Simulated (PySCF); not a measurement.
## Excited-state calculation of CClF2

The run: excited-state calculation of CClF2, multiplicity 2. Method and program: TDDFT (TPSS)/cc-pCVDZ, UKS (PySCF 2.14.0).

The atoms were displaced at random from an optimised geometry.

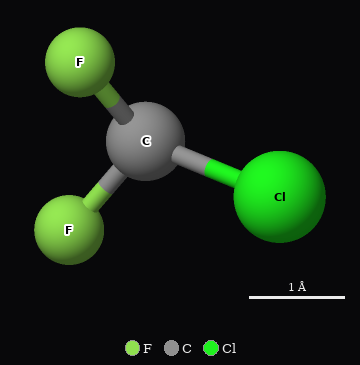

**Figure 1.** The structure as given in the input (ball-and-stick view, seen at a tilt). Bond lengths as drawn: C–Cl 1.73 Å and C–F 1.31 to 1.35 Å.

**Input file (calc.py)**
```python
from pyscf import gto, dft, tdscf

mol = gto.M(
    atom='''
F        0.027218       0.178663       1.291027
C       -0.270473      -0.211292       0.035682
F        0.556604      -1.156233      -0.320623
Cl      -0.298350       1.163369      -1.021348
''',
    max_memory=1860,
    verbose=3,
    basis='cc-pcvdz',
    spin=1,
)

mf = dft.UKS(mol, xc='tpss')
mf = mf.density_fit(auxbasis='aug-cc-pvtz-jkfit')
mf.kernel()
if not mf.converged:
    mf = mf.newton().run(mf.mo_coeff, mf.mo_occ)

e_tot = mf.e_tot
print('E(%s) = %.9f' % ('TPSS', e_tot))

td = mf.TDDFT()
td.nstates = 6
td.kernel()
td.analyze()
roots = td.e * 27.211386
osc = td.oscillator_strength()
print('state   eV      nm      f')
for i, (w, f) in enumerate(zip(roots, osc), 1):
    print('%3d %9.4f %8.1f %9.5f' % (i, w, 1239.842 / w, f))
```

Machine: 1 thread of Arm Neoverse V2, 112 GiB of memory available, shared host.

Run as:
```bash
OMP_NUM_THREADS=1 python calc.py
```

**Log**
```
WARN: HOMO -0.172338842140896 >= LUMO -0.172338842140896

converged SCF energy = -697.983146759267  <S^2> = 0.7520014  2S+1 = 2.0020004
E(TPSS) = -697.983146759
Excitation energies (eV)
[4.82889158 5.13873005 6.0351793  6.7792663  7.03976548 7.43525052]

** Excitation energies and oscillator strengths **
state   eV      nm      f
  1    4.8289    256.8   0.00012
  2    5.1387    241.3   0.00794
  3    6.0352    205.4   0.03888
  4    6.7793    182.9   0.00314
  5    7.0398    176.1   0.03044
  6    7.4353    166.8   0.01023
```

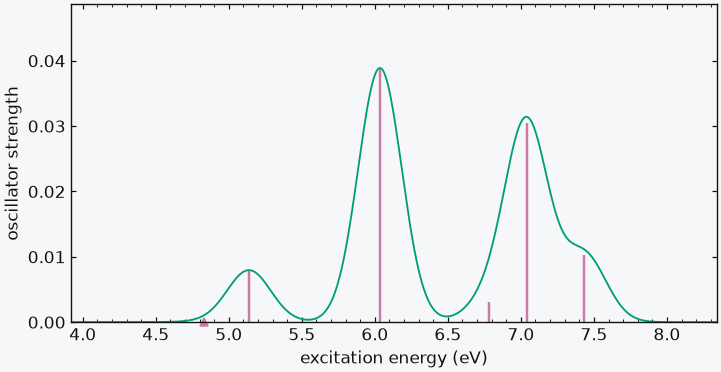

**Figure 2.** Computed excitations as sticks (degenerate states added up, dark ones marked on the axis), with a Gaussian envelope of 0.35 eV full width at half maximum, scaled to the tallest. Of the 6 states the lowest lies at 4.83 eV (f = 0.000); the strongest line is at 6.04 eV, or 205 nm (f = 0.039).

**Summary**

```csv
quantity,value
outcome,converged
total energy,−697.983147 hartree
basis functions,81
⟨S²⟩,0.752
dipole moment,0.24 D
lowest excitation,4.83 eV
wall time,4 min
peak memory,0.52 GiB
```
